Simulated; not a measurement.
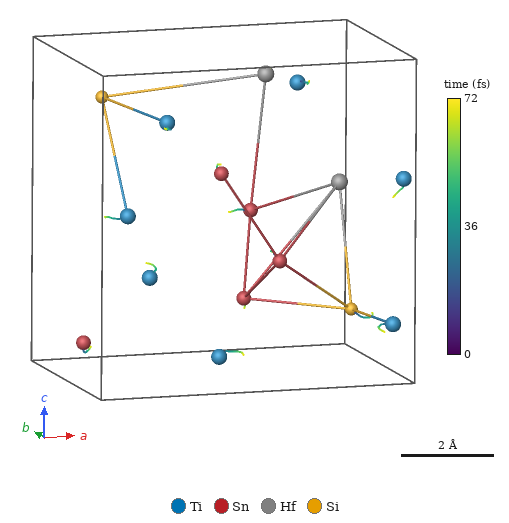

First-principles dynamics of an amorphous cell of composition Hf$_{2}$Ti$_{7}$Si$_{2}$Sn$_{5}$ (16 atoms in the cell), 72 fs long. Lines trace each atom's path, coloured by time; spheres stand at the starting positions. Seen slightly off an axis in the simulation cell.

All numbers below come from an electronic-structure code, DFT PBE, scalar-relativistic, plane waves, PAW. Set-up: plane-wave cutoff 320 eV; k-point mesh 1 × 1 × 1; Fermi-Dirac smearing 0.191 eV; volume 1.05 times that of the reference cell; set temperature 2220 K; time step 3 fs.

**How do the atoms move?**

Root-mean-square distances from the starting positions over the second half, with the common drift of all atoms taken out: Si 0.48 Å, Ti 0.38 Å, Sn 0.31 Å, Hf 0.16 Å. The run lasts only 72 fs, too short to tell vibration from diffusion.

Limits of the set-up: the cutoff lies below the recommended one; the periodic images lie only 7.0 Å apart, so the values are limited by the cell's size.

Cost: 64 s on 2 threads of Arm Neoverse V1 (shared host), peak memory 0.54 GiB.
